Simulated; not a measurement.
## Electronic structure of CH2AlBrF (charge +1) in real space

```xyz
6

C    -1.3366   -2.6465    1.1150
Al   -1.8231   -1.6194   -0.4161
Br   -1.9138   -0.6861    1.7581
F    -2.1349   -1.1226   -1.9315
H    -0.2956   -2.7690    1.4423
H    -2.0308   -3.3361    1.6134
```

Geometry: B3LYP-D3(BJ)/def2-SVP.

Computed with isolated molecule in a Gaussian basis; Kohn-Sham density functional theory, functional PBE0.

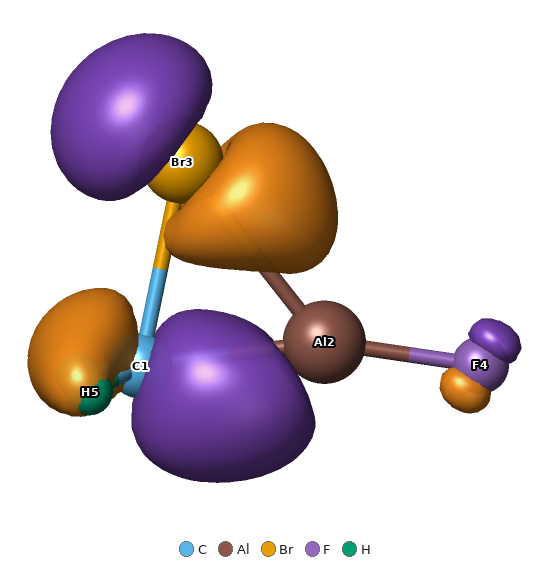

Figure 1. One frontier orbital at ±0.15 Å⁻³ᐟ² (orange and purple are the two phases), seen across its widest extent.

### Which orbital is it: HOMO or LUMO?

The HOMO, at −14.69 eV. It lies mainly on Br3 (about 40 %), C1 (about 35 %) and Al2 (about 20 %).

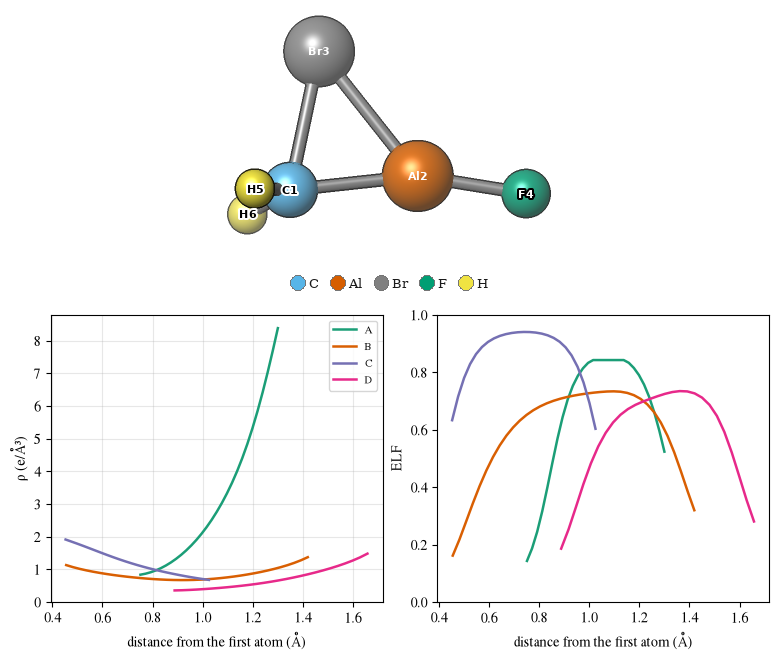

Figure 2. Electron density and ELF along straight lines between neighbouring atoms. The curves leave out the atomic cores. The structure is drawn too.

### Which curve belongs to which contact (Al–Br, Al–F, C–Al and C–Br)? The first atom named is at distance zero.

Curve A: Al–F (1.62 Å): ρ at the midpoint is about 0.97 e/Å³; the ELF peaks at about 0.85 in the valence shell of F, 0.6 Å from its nucleus, and is about 0.30 at the midpoint. Curve B: C–Br (2.14 Å): ρ at the midpoint is about 0.74 e/Å³; the ELF peaks at about 0.75 between the atoms. Curve C: C–Al (1.91 Å): ρ is about 0.76 e/Å³ halfway; the ELF peaks at about 0.95 between the atoms, as expected for a polar covalent bond. Curve D: Al–Br (2.37 Å): ρ is about 0.53 e/Å³ halfway; the ELF peaks at about 0.75 in the valence shell of Br, 1.0 Å from its nucleus, and is about 0.70 at the midpoint.

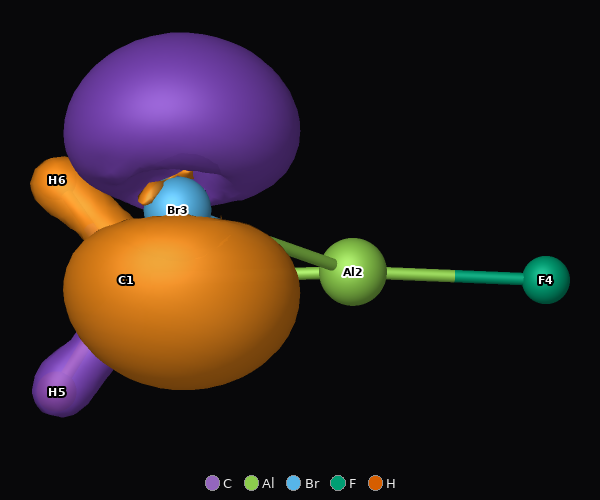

Figure 3. The HOMO−1 at ±0.2 Å⁻³ᐟ² (orange and purple are the two phases), seen from one side.

### Describe this orbital and give its energy.

Its weight (Hirshfeld) is mainly on Br3 (about 85 %); largely a lone pair of Br3. Its energy is −14.78 eV.

Run time: the run behind this (6 atoms in its input) took 3.6 s of wall time on 2 threads of Intel Xeon 6975P-C (Granite Rapids). The command was `dft run input.yaml --threads 2 --pin off --max-ram 4350MiB --events-out events.jsonl --progress --plain --runs-dir runs`. The host was shared with other jobs. The program was a development build.
